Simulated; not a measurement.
**Ti4H3: one candidate of a structure search**

The task: take a trial cell of Ti4H3 to zero force and stress.

Computed with an electronic-structure code (DFT PBE, scalar-relativistic, plane waves, PAW, unless a step's input says otherwise).

## (1) Starting point

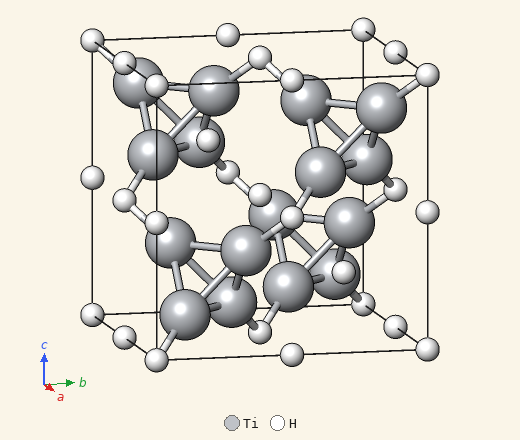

Start, viewed slightly off an axis; titanium light grey, hydrogen white. Atoms on the faces are drawn again on the opposite ones. The cell drawn here is the conventional one.

As a file:

```cif
data_structure
_symmetry_space_group_name_H-M 'F-43m'
_symmetry_Int_Tables_number 216
_cell_length_a 6.8901
_cell_length_b 6.8901
_cell_length_c 6.8901
_cell_angle_alpha 90.000
_cell_angle_beta 90.000
_cell_angle_gamma 90.000
_cell_volume 327.10
loop_
_atom_site_label
_atom_site_type_symbol
_atom_site_symmetry_multiplicity
_atom_site_Wyckoff_symbol
_atom_site_fract_x
_atom_site_fract_y
_atom_site_fract_z
_atom_site_occupancy
Ti1 Ti 16 e 0.13757 0.36243 0.63757 1
H1 H 4 c 0.25000 0.25000 0.25000 1
H2 H 4 a 0.00000 0.00000 0.00000 1
H3 H 4 b 0.50000 0.00000 0.00000 1
```

Recipe of the guess: random cell by space group and Wyckoff sites (F-43m, No. 216). The dimensions are guesses.

## (2) The guess as it stands, on a coarse mesh

input.yaml reads:

```yaml
crystal:
  lattice:
    - [0.0, 3.44506858, 3.44506858]
    - [3.44506858, 0.0, 3.44506858]
    - [3.44506858, 3.44506858, 0.0]
  atoms:
    - { symbol: Ti, position: [0.137566, 0.137566, 0.137566] }
    - { symbol: Ti, position: [0.137566, 0.137566, 0.58730199] }
    - { symbol: Ti, position: [0.137566, 0.58730199, 0.137566] }
    - { symbol: Ti, position: [0.58730199, 0.137566, 0.137566] }
    - { symbol: H, position: [0.75, 0.75, 0.75] }
    - { symbol: H, position: [0.0, 0.0, 0.0] }
    - { symbol: H, position: [0.5, 0.5, 0.5] }
basis:
  ecutwfc: 420
kpoints:
  mp_grid: { grid: [4, 4, 4] }
hamiltonian:
  xc: pbe
scf:
  occupations: { method: gaussian, width: 0.1 }
  lower_state_search: "off"
output:
  forces: true
  stress: true
  eigenvalues: true
```

Command:

```sh
> dft run input.yaml --threads 1 --pin off --max-ram 2560MiB --backend cpu --events-out ev --progress --plain --runs-dir out
```

The log of the run (excerpt; [...] marks lines left out):

```text
[...]
SCF converged after 7 iterations
Free energy (F): -10035.260930 eV
[...]
E sigma→0 (E₀):  -10035.241500 eV
Entropy (-TS):   -0.038859 eV (-5.551 meV/atom)
Fermi energy:    11.298106 eV
[...]
--- Forces (eV/Å), atoms counted from 1 ---
  atom   1  Ti    -1.24991252    -1.24991252    -1.24991252
  atom   2  Ti     1.24991252     1.24991252    -1.24991252
  atom   3  Ti     1.24991252    -1.24991252     1.24991252
  atom   4  Ti    -1.24991252     1.24991252     1.24991252
  atom   5  H      0.00000000    -0.00000000    -0.00000000
  atom   6  H     -0.00000000     0.00000000    -0.00000000
  atom   7  H      0.00000000    -0.00000000     0.00000000
[...]
--- Stress (GPa, compression-positive) ---
       23.930786       0.000000      -0.000000
       -0.000000      23.930786       0.000000
       -0.000000       0.000000      23.930786
  P = ⅓ Tr σ = 23.9308 GPa (239.308 kbar)
--- Band table (eV; the first three rows and the last of 8) ---
[...]
```

Wall time 1.1 s (1 thread of Intel Xeon 6975P-C (Granite Rapids), shared host); peak memory 0.34 GiB.

From the probe: pressure 23.9 GPa, largest force 2.16 eV/Å, gap on this mesh none (metal). A cheap, loose relaxation comes first.

## (3) Coarse relaxation

input.yaml: that of step 2 with these lines changed.

```diff
@@ -26 +26,6 @@
   eigenvalues: true
+relax:
+  adjacent_minimum: "off"
+  f_tol: 0.04
+  max_steps: 70
+  cell: { stress_tol: 0.4 }
```

Command:

```sh
> dft run input.yaml --threads 1 --pin off --max-ram 2560MiB --backend cpu --events-out ev --progress --plain --runs-dir out
```

The log of the run:

```text
Warning: RAYON_NUM_THREADS=1 ignored (pool sized by the plan → 1); use --threads N
Engine: dft, x86_64-unknown-linux-gnu
Pseudopotentials: kind: paw
Pseudopotential: Ti, paw, valence charge 12, recommended cutoff 420 eV (normal), Ti.paw
Pseudopotential: H, paw, valence charge 1, recommended cutoff 420 eV (normal), H.paw
Functional definition: PBE
  parameter kappa = 0.804
  parameter beta = 0.06672455060314922
  exchange = pbe_x(kappa = kappa, mu = beta*pi^2/3)
  correlation = pbe_c(beta = beta)
Crystal: 7 atoms, lattice volume = 81.776 Å³
Basis set: ecut = 420 eV, 1639 PW (Γ), exchange–correlation on 72×72×72 points (8 copies of the dense FFT grid, shifted against one another)
Bands: 33, of which v1, the nominal top of the filled ones, is band 26 counted from 1 (25 counted from 0)
Symmetry: 24 space group operations
Space group: F-43m (ITA 216), of the structure as read, at distance tolerance 4.3e-5 Å
k-points: 8 of 64 (time reversal used)
Non-local potential: Ti, projectors of the file, l = 0: 3, l = 1: 2, l = 2: 3, l = 3: 1
Non-local potential: H, projectors of the file, l = 0: 2, l = 1: 1
PAW form: soft (Blöchl's): semilocal exchange-correlation on the pseudo side does not see the compensation charge
PAW one-centre angular grid: Ti, 590 points (default); XC on 64 Gauss nodes
PAW one-centre angular grid: H, 110 points (default); XC on 64 Gauss nodes
Initial density: superposition of atomic densities (neutral atoms: chi_scale 0, normalization atom), corrected by the library's trained network
Initial wavefunctions: pseudopotential atomic-orbital guess
Functional: x = pbe(κ = 0.804, μ = 0.2195149727645171), c = pbe(β = 0.06672455060314922)
SCF iter   1: F=—  HF=-10035.364827 eV  |F-HF|=—  |Δ(HF+E_count)|=         —  Δρ=1.74e-2  dr2=3.93e-1  ethr=1.77e-3  ⟨swp⟩=4.9  Hψ=1093  notcnv=0
preconditioner: auto → Kerker (q_TF=auto, 2.522 Å⁻¹)  [metal: Δε(μ)=0.053 eV  Ē_g=3.899 eV  σ=0.100 eV  W_gap=0.28  n_scr=14 (ndim 8)  ℏωp=17.9 eV  f_vac=0.000  D(μ)=7.93/eV (n_scr^D=112)]
SCF iter   2: F=—  HF=-10035.306136 eV  |F-HF|=—  |Δ(HF+E_count)|=   5.87e-2  Δρ=1.06e-2  dr2=1.84e-1  ethr=7.71e-4  ⟨swp⟩=2.0  Hψ=363  notcnv=0  defer=15
SCF iter   3: F=—  HF=-10035.261266 eV  |F-HF|=—  |Δ(HF+E_count)|=   4.49e-2  Δρ=2.15e-3  dr2=5.81e-3  ethr=3.61e-4  ⟨swp⟩=2.0  Hψ=370  notcnv=0  defer=15
SCF iter   4: F=—  HF=-10035.260856 eV  |F-HF|=—  |Δ(HF+E_count)|=   4.10e-4  Δρ=7.82e-4  dr2=4.18e-4  ethr=1.14e-5  ⟨swp⟩=2.6  Hψ=397  notcnv=0  defer=14
SCF iter   5: F=—  HF=-10035.260941 eV  |F-HF|=—  |Δ(HF+E_count)|=   8.45e-5  Δρ=1.59e-4  dr2=1.92e-5  ethr=8.20e-7  ⟨swp⟩=1.9  Hψ=303  notcnv=0  defer=14
SCF iter   6: F=—  HF=-10035.260929 eV  |F-HF|=—  |Δ(HF+E_count)|=   1.14e-5  Δρ=4.50e-5  dr2=1.52e-6  ethr=3.77e-8  ⟨swp⟩=2.9  Hψ=459  notcnv=0  defer=14
SCF iter   7: F=-10035.260930 eV  HF=-10035.260930 eV  |F-HF|=1.22e-8  |Δ(HF+E_count)|=   2.88e-7  Δρ=9.75e-6  dr2=6.70e-8  ethr=1.96e-10  ⟨swp⟩=8.0  Hψ=1205  notcnv=0
SCF 1 converged in 7 iterations: F = -10035.260930 eV  dr2 = 6.70e-8
relax step   1: F+E_penalty+E_count = -10035.26092960 eV  Δ(F+E_penalty+E_count) = +0.000e0 eV  max|allowed force component| = 1.250e0 eV/Å  Δτ_max = 0.0000 Å  P = +23.931 GPa  Ω = 81.776 Å³  (7 SCF iters, dr2 threshold 1.00e-7 eV, accepted)
Crystal: 7 atoms, lattice volume = 93.284 Å³
Basis set: ecut = 420 eV, 1837 PW (Γ), exchange–correlation on 72×72×72 points (8 copies of the dense FFT grid, shifted against one another)
Initial density: handed on by an earlier stage of this run
Initial wavefunctions: those handed on with the density
SCF iter   1: F=—  HF=-10036.764338 eV  |F-HF|=—  |Δ(HF+E_count)|=         —  Δρ=2.55e-2  dr2=1.59e0  ethr=3.10e-3  ⟨swp⟩=8.1  Hψ=1085  notcnv=0
preconditioner: auto → Kerker (q_TF=auto, 2.467 Å⁻¹)  [metal: Δε(μ)=0.054 eV  Ē_g=3.465 eV  σ=0.100 eV  W_gap=0.29  n_scr=14 (ndim 8)  ℏωp=16.8 eV  f_vac=0.000  D(μ)=12.28/eV (n_scr^D=168)]
SCF iter   2: F=—  HF=-10036.574238 eV  |F-HF|=—  |Δ(HF+E_count)|=   1.90e-1  Δρ=1.43e-2  dr2=5.83e-1  ethr=3.10e-3  ⟨swp⟩=1.9  Hψ=362  notcnv=0  defer=13
SCF iter   3: F=—  HF=-10036.453120 eV  |F-HF|=—  |Δ(HF+E_count)|=   1.21e-1  Δρ=3.04e-3  dr2=2.07e-2  ethr=1.14e-3  ⟨swp⟩=2.0  Hψ=372  notcnv=0  defer=13
SCF iter   4: F=—  HF=-10036.450666 eV  |F-HF|=—  |Δ(HF+E_count)|=   2.45e-3  Δρ=1.08e-3  dr2=8.19e-4  ethr=4.06e-5  ⟨swp⟩=2.0  Hψ=371  notcnv=0  defer=13
SCF iter   5: F=—  HF=-10036.450849 eV  |F-HF|=—  |Δ(HF+E_count)|=   1.83e-4  Δρ=2.95e-4  dr2=7.10e-5  ethr=1.61e-6  ⟨swp⟩=2.1  Hψ=339  notcnv=0  defer=13
SCF iter   6: F=—  HF=-10036.450843 eV  |F-HF|=—  |Δ(HF+E_count)|=   6.80e-6  Δρ=6.30e-5  dr2=2.73e-6  ethr=1.39e-7  ⟨swp⟩=2.4  Hψ=366  notcnv=0  defer=13
SCF iter   7: F=-10036.450844 eV  HF=-10036.450844 eV  |F-HF|=2.21e-8  |Δ(HF+E_count)|=   1.18e-6  Δρ=1.98e-5  dr2=2.19e-7  ethr=1.37e-9  ⟨swp⟩=9.9  Hψ=1221  notcnv=0
SCF 2 converged in 7 iterations: F = -10036.450844 eV  dr2 = 2.19e-7
relax step   2: F+E_penalty+E_count = -10036.45084381 eV  Δ(F+E_penalty+E_count) = -1.190e0 eV  max|allowed force component| = 1.418e0 eV/Å  Δτ_max = 0.0056 Å  P = +12.046 GPa  Ω = 93.284 Å³  energy of the carried Pulay correction = -7.468e-3 eV  (7 SCF iters, dr2 threshold 7.00e-7 eV, accepted)
Crystal: 7 atoms, lattice volume = 106.957 Å³
Basis set: ecut = 420 eV, 2085 PW (Γ), exchange–correlation on 72×72×72 points (8 copies of the dense FFT grid, shifted against one another)
SCF iter   1: F=—  HF=-10038.238948 eV  |F-HF|=—  |Δ(HF+E_count)|=         —  Δρ=4.00e-2  dr2=4.31e0  ethr=3.10e-3  ⟨swp⟩=9.9  Hψ=1284  notcnv=0
preconditioner: auto → Kerker (q_TF=auto, 2.411 Å⁻¹)  [metal: Δε(μ)=0.029 eV  Ē_g=3.148 eV  σ=0.100 eV  W_gap=0.16  n_scr=26 (ndim 8)  ℏωp=15.7 eV  f_vac=0.000  D(μ)=14.18/eV (n_scr^D=180)]
SCF iter   2: F=—  HF=-10037.690179 eV  |F-HF|=—  |Δ(HF+E_count)|=   5.49e-1  Δρ=2.02e-2  dr2=1.21e0  ethr=3.10e-3  ⟨swp⟩=2.0  Hψ=383  notcnv=0  defer=11
SCF iter   3: F=—  HF=-10037.473409 eV  |F-HF|=—  |Δ(HF+E_count)|=   2.17e-1  Δρ=4.63e-3  dr2=6.24e-2  ethr=2.37e-3  ⟨swp⟩=2.0  Hψ=367  notcnv=0  defer=11
SCF iter   4: F=—  HF=-10037.465105 eV  |F-HF|=—  |Δ(HF+E_count)|=   8.30e-3  Δρ=1.89e-3  dr2=6.62e-3  ethr=1.22e-4  ⟨swp⟩=1.9  Hψ=344  notcnv=0  defer=11
SCF iter   5: F=—  HF=-10037.465353 eV  |F-HF|=—  |Δ(HF+E_count)|=   2.48e-4  Δρ=6.28e-4  dr2=4.77e-4  ethr=1.30e-5  ⟨swp⟩=2.0  Hψ=321  notcnv=0  defer=11
SCF iter   6: F=—  HF=-10037.465386 eV  |F-HF|=—  |Δ(HF+E_count)|=   3.32e-5  Δρ=1.84e-4  dr2=3.48e-5  ethr=9.35e-7  ⟨swp⟩=2.0  Hψ=316  notcnv=0  defer=11
SCF iter   7: F=—  HF=-10037.465393 eV  |F-HF|=—  |Δ(HF+E_count)|=   7.09e-6  Δρ=2.80e-5  dr2=7.55e-7  ethr=6.83e-8  ⟨swp⟩=2.0  Hψ=329  notcnv=0  defer=11
SCF iter   8: F=-10037.465394 eV  HF=-10037.465394 eV  |F-HF|=1.48e-8  |Δ(HF+E_count)|=   4.29e-7  Δρ=6.53e-6  dr2=3.37e-8  ethr=1.37e-9  ⟨swp⟩=10.9  Hψ=1272  notcnv=0
SCF 3 converged in 8 iterations: F = -10037.465394 eV  dr2 = 3.37e-8
relax step   3: F+E_penalty+E_count = -10037.46539378 eV  Δ(F+E_penalty+E_count) = -1.015e0 eV  max|allowed force component| = 1.151e-1 eV/Å  Δτ_max = 0.0755 Å  P = +2.339 GPa  Ω = 106.957 Å³  energy of the carried Pulay correction = -1.517e-2 eV  (8 SCF iters, dr2 threshold 7.00e-7 eV, accepted)
[... 11 lines left out ...]
relax step   4: F+E_penalty+E_count = -10037.49497448 eV  Δ(F+E_penalty+E_count) = -2.958e-2 eV  max|allowed force component| = 1.749e-3 eV/Å  Δτ_max = 0.0082 Å  P = +0.119 GPa  Ω = 110.655 Å³  energy of the carried Pulay correction = -1.706e-2 eV  (6 SCF iters, dr2 threshold 7.00e-7 eV, accepted)
[... 11 lines left out ...]
relax step   5: F+E_penalty+E_count = -10037.56601697 eV  Δ(F+E_penalty+E_count) = -7.104e-2 eV  max|allowed force component| = 7.220e-3 eV/Å  Δτ_max = 0.0000 Å  P = +1.234 GPa  Ω = 110.655 Å³  stress off target by 1.23e0 GPa  SCF on the basis re-selected at this cell (its energy is not comparable with the rows above)  (6 SCF iters)
[... 12 lines left out ...]
relax step   6: F+E_penalty+E_count = -10037.57513052 eV  Δ(F+E_penalty+E_count) = -9.114e-3 eV  max|allowed force component| = 8.386e-3 eV/Å  Δτ_max = 0.0015 Å  P = +0.320 GPa  Ω = 112.736 Å³  energy of the carried Pulay correction = -8.721e-4 eV  (6 SCF iters, dr2 threshold 7.00e-7 eV, accepted)
iter 1 solved again at ethr=9.73e-8 eV; its pass at ethr=3.10e-3 eV (dr2=4.96e-5 eV) is discarded
SCF iter   1: F=—  HF=-10037.575897 eV  |F-HF|=—  |Δ(HF+E_count)|=         —  Δρ=1.25e-4  dr2=6.30e-7  ethr=9.73e-8  ⟨swp⟩=3.9  Hψ=1801  notcnv=0
preconditioner: auto → Kerker (q_TF=auto, 2.390 Å⁻¹)  [metal: Δε(μ)=0.062 eV  Ē_g=2.902 eV  σ=0.100 eV  W_gap=0.33  n_scr=26 (ndim 8)  ℏωp=15.2 eV  f_vac=0.000  D(μ)=13.78/eV (n_scr^D=180)]
SCF iter   2: F=—  HF=-10037.576030 eV  |F-HF|=—  |Δ(HF+E_count)|=   1.32e-4  Δρ=6.37e-5  dr2=1.83e-7  ethr=1.23e-9  ⟨swp⟩=2.0  Hψ=318  notcnv=0
SCF iter   3: F=—  HF=-10037.576066 eV  |F-HF|=—  |Δ(HF+E_count)|=   3.66e-5  Δρ=2.17e-6  dr2=5.22e-9  ethr=3.59e-10  ⟨swp⟩=2.0  Hψ=328  notcnv=0
iter 4 did not close the SCF: its close was put off for the readings that it lacked (scf_convergence_deferred on its scf_iter line)
SCF iter   4: F=-10037.576066 eV  HF=-10037.576066 eV  |F-HF|=1.81e-9  |Δ(HF+E_count)|=   5.82e-9  Δρ=9.18e-7  dr2=1.05e-9  ethr=1.02e-11  ⟨swp⟩=2.0  Hψ=333  notcnv=0
iter 5 did not close the SCF: its close was put off for the readings that it lacked (scf_convergence_deferred on its scf_iter line)
SCF iter   5: F=-10037.576066 eV  HF=-10037.576066 eV  |F-HF|=1.09e-11  |Δ(HF+E_count)|=   1.98e-9  Δρ=2.56e-7  dr2=5.26e-11  ethr=2.05e-12  ⟨swp⟩=2.0  Hψ=326  notcnv=0
SCF iter   6: F=-10037.576066 eV  HF=-10037.576066 eV  |F-HF|=1.82e-12  |Δ(HF+E_count)|=  9.09e-12  Δρ=9.97e-8  dr2=9.50e-12  ethr=1.00e-12  ⟨swp⟩=2.6  Hψ=635  notcnv=0
SCF 7 converged in 6 iterations: F = -10037.576066 eV  dr2 = 9.50e-12
relax step   7: F+E_penalty+E_count = -10037.57606618 eV  Δ(F+E_penalty+E_count) = -9.357e-4 eV  max|allowed force component| = 8.386e-3 eV/Å  Δτ_max = 0.0000 Å  P = +0.309 GPa  Ω = 112.736 Å³  stress off target by 3.09e-1 GPa  SCF on the basis re-selected at this cell (its energy is not comparable with the rows above)  (6 SCF iters)
basis re-selected at this cell: Δ(F+E_penalty+E_count) = -9.357e-4 eV, ΔP = -0.011 GPa vs the last step (what re-selecting the basis moved, of the pressure what is left beyond the Pulay correction that the steps carried, after the strain that the cell walked since its last selection, with what the two solves' SCF thresholds leave and, on support functions, any second-order correction that the steps lacked; it is no measure of the basis error at this ecutwfc). This SCF's stress stands 3.09e-1 GPa from its target on what of the cell is left free (relax.cell.stress_tol is 4.00e-1 GPa) and its largest allowed force component is 8.39e-3 eV/Å (relax.f_tol is 4.00e-2 eV/Å): within both
SCF converged after 6 iterations
Free energy (F): -10037.576066 eV
Harris-Foulkes:  -10037.576066 eV  (|F-HF|=1.82e-12)
Internal energy: -10037.507171 eV  (E = F + TS)
E sigma→0 (E₀):  -10037.541619 eV
Entropy (-TS):   -0.068895 eV (-9.842 meV/atom)
Fermi energy:    7.320780 eV
--- Per-component energies (eV) ---
  E_band       = -900.419412
  E_kinetic    = 1132.336694
  E_local      = -5248.917528  (includes V_loc(G=0)·N_el)
  E_nonlocal   = 46.604570
  E_hartree    = 2189.714609
  E_xc         = -411.214891
  E_vxc        = -515.250469  (∫ρ·V_xc dr)
  E_paw        = -4197.599044  (= ΣΔE_a)
  E_vpaw       = -694.619456  (= ΣTr[D̂ρ^β])
  E_aug_tail   = -0.002603  (compensation charges beyond the density's cutoff)
  E_ewald      = -3548.428978
  E_smearing   = -0.068895  (= −TS)
  E_closure    = -0.000000  (closes the sum)
  Σ components = -10037.576066   (vs F -10037.576066, Δ=0.00e0)
--- Forces (eV/Å), atoms counted from 1 ---
  atom   1  Ti     0.00838622     0.00838622     0.00838622
  atom   2  Ti    -0.00838622    -0.00838622     0.00838622
  atom   3  Ti    -0.00838622     0.00838622    -0.00838622
  atom   4  Ti     0.00838622    -0.00838622    -0.00838622
  atom   5  H      0.00000000     0.00000000     0.00000000
  atom   6  H      0.00000000     0.00000000     0.00000000
  atom   7  H     -0.00000000    -0.00000000    -0.00000000
  max |Σ_I F_I| component: 3.01e-17 eV/Å
--- Stress (GPa, compression-positive) ---
        0.309124      -0.000000      -0.000000
       -0.000000       0.309124       0.000000
       -0.000000       0.000000       0.309124
  P = ⅓ Tr σ = 0.3091 GPa (3.091 kbar)
--- Band table (eV; the first three rows and the last of 8) ---
  k-point 0: bands = ["-49.2654", "-49.0536", "-49.0536", "-49.0536", "-26.0965", "-25.7738", "-25.7738", "-25.7738", "-25.6757", "-25.6757", "-25.2853", "-25.2853", "-25.2853", "-24.8812", "-24.8812", "-24.8812", "-0.2340", "2.5706", "5.7973", "5.7973", "5.7973", "6.1162", "6.7135", "6.7135", "6.7135", "7.0365", "7.0365", "8.4233", "9.5968", "9.8496", "9.8496", "9.8496", "9.8673"]
  k-point 1: bands = ["-49.2483", "-49.0714", "-49.0537", "-49.0537", "-26.0049", "-25.7438", "-25.7438", "-25.7416", "-25.6494", "-25.6494", "-25.3313", "-25.3313", "-25.2853", "-25.0204", "-24.8953", "-24.8953", "0.0638", "2.8695", "5.0973", "5.8115", "6.0667", "6.0667", "6.9667", "6.9667", "7.2549", "7.2549", "7.4003", "7.9034", "8.2263", "8.8240", "8.8240", "9.5540", "9.5540"]
  k-point 2: bands = ["-49.2268", "-49.0937", "-49.0537", "-49.0537", "-25.9231", "-25.7263", "-25.7263", "-25.6357", "-25.5827", "-25.5827", "-25.4065", "-25.4065", "-25.2852", "-25.2233", "-24.9082", "-24.9082", "0.4131", "3.3737", "4.3256", "5.7162", "6.3915", "6.3915", "6.6404", "7.3764", "7.3764", "7.7382", "7.7393", "7.7393", "8.1282", "8.1282", "8.5219", "8.6307", "8.6307"]
  k-point 7: bands = ["-49.2071", "-49.1137", "-49.0538", "-49.0538", "-25.7515", "-25.7176", "-25.7020", "-25.6691", "-25.6020", "-25.5723", "-25.4161", "-25.3802", "-25.3467", "-25.2695", "-24.9529", "-24.9498", "0.6623", "4.0192", "4.0222", "5.2493", "6.6133", "6.8607", "6.9174", "6.9189", "7.0796", "7.2394", "7.7046", "7.8748", "8.0899", "8.1582", "8.5029", "8.7875", "9.0307"]
--- Relaxed structure (5 steps of the walk, 5 accepted, 2 SCFs on fresh bases) ---
  F+E_penalty+E_count = -10037.57606618 eV   max|allowed force component| = 8.386e-3 eV/Å   (the final SCF, on the basis selected at the relaxed cell)
  cell:  # Å, volume = 112.7359 Å³
    - [-1.7451649212667398e-33, 3.834223599382578, 3.834223599382578]
    - [3.834223599382578, 3.3374686815466105e-33, 3.834223599382578]
    - [3.834223599382578, 3.834223599382578, 5.044418312566634e-33]
  atoms:
    - { symbol: Ti, position: [0.13089566033769887, 0.13089566033769887, 0.13089566033769887] }
    - { symbol: Ti, position: [0.13089566033769887, 0.13089566033769887, 0.6073130189869036] }
    - { symbol: Ti, position: [0.13089566033769887, 0.6073130189869036, 0.1308956603376989] }
    - { symbol: Ti, position: [0.6073130189869036, 0.13089566033769887, 0.1308956603376989] }
    - { symbol: H, position: [0.7499999999999999, 0.7499999999999999, 0.7499999999999999] }
    - { symbol: H, position: [-1.0721962734973343e-18, -8.114354433264115e-19, -6.360962644183774e-19] }
    - { symbol: H, position: [0.49999999999999994, 0.49999999999999994, 0.49999999999999994] }
```

It took 8.2 s on 1 thread of Intel Xeon 6975P-C (Granite Rapids), shared host; peak memory 0.38 GiB.

Step by step:

| step | energy from step 1 (eV/cell) | largest force component (eV/Å) | pressure (GPa) | volume (Å³) |
| --- | --- | --- | --- | --- |
| 1 | 0.0000 | 1.2499 | 23.93 | 81.78 |
| 2 | -1.1899 | 1.4183 | 12.05 | 93.28 |
| 3 | -2.2045 | 0.1151 | 2.34 | 106.96 |
| 4 | -2.2340 | 0.0017 | 0.12 | 110.65 |
| 5 | -2.3051 | 0.0072 | 1.23 | 110.65 |
| 6 | -2.3142 | 0.0084 | 0.32 | 112.74 |
| 7 | -2.3151 | 0.0084 | 0.31 | 112.74 |

Step 1 is the start. Steps 5, 7 each repeat the geometry before them on a plane-wave basis chosen anew, so the energy can jump there without any move.

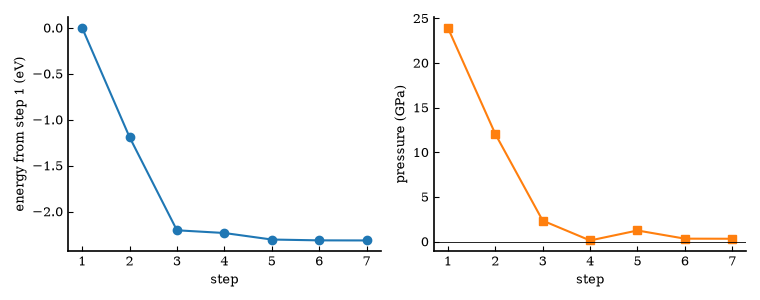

Energy and pressure along the relaxation.

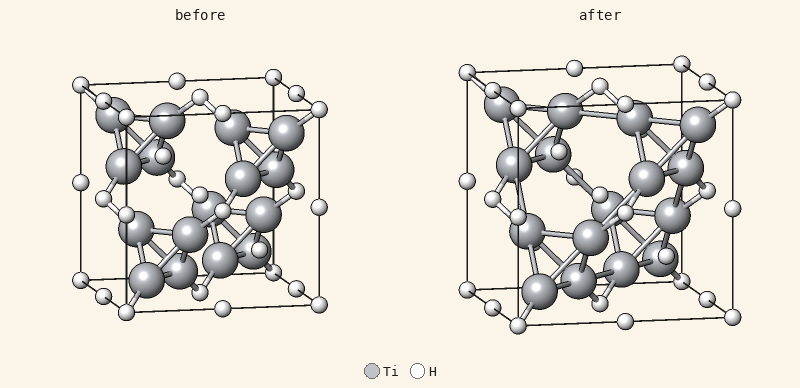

Before and after, at one scale.

Lengths and angles in the start's conventional setting:

|  | before | after | change |
| --- | --- | --- | --- |
| a (Å) | 6.890 | 7.668 | +11.3 % |
| b (Å) | 6.890 | 7.668 | +11.3 % |
| c (Å) | 6.890 | 7.668 | +11.3 % |
| volume (Å³/atom) | 11.68 | 16.11 | +37.9 % |
| shortest distance (Å) | 1.642 | 1.739 | +5.9 % |
| space group (0.01 Å) | F-43m | F-43m | same |

The run keeps the 24 symmetry operations of the start, so it could not have lowered the symmetry.

[end of part 1 of 3]
